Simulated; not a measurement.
# Structure of SiGe

SiGe (space group R3̄m, No. 166), with a = 4.583 Å and c = 23.038 Å. The picture shows the structure after relaxing cell and atoms with PBEsol.

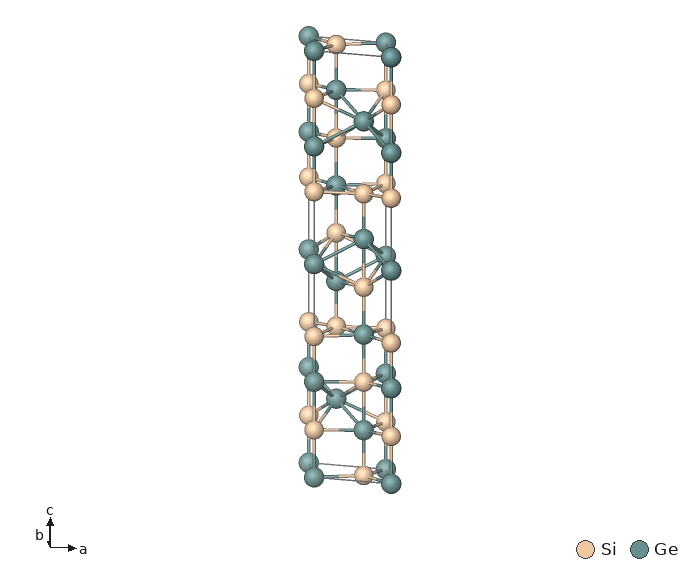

Of the 12 Si atoms in the cell, 6 have four Ge and three Si neighbours, one at 2.45 Å and six at 2.65 Å. The other 6 have eight Ge neighbours, five at 2.56–2.65 Å and three at 2.94 Å. Of the 12 Ge atoms in the cell, 6 have five Si and three Ge neighbours, five at 2.45–2.65 Å and three at 2.96 Å. 3 have eight Si neighbours, 2.56–2.65 Å away. The other 3 have six Ge and six Si neighbours, 2.94–2.96 Å away. Taken together, the bonds run through the whole crystal in three dimensions.

The conventional cell holds 12 formula units in 419.1 Å³, which makes a density of 4.79 g/cm³. This arrangement was built for the calculation; it isn't taken from a measured crystal.

Cost of the run (cell relaxation, PBEsol, SiGe, 8 atoms, k-mesh 9×9×9, cutoff 420 eV): 46 s of wall time on 4 threads of Arm Neoverse V1, shared host.
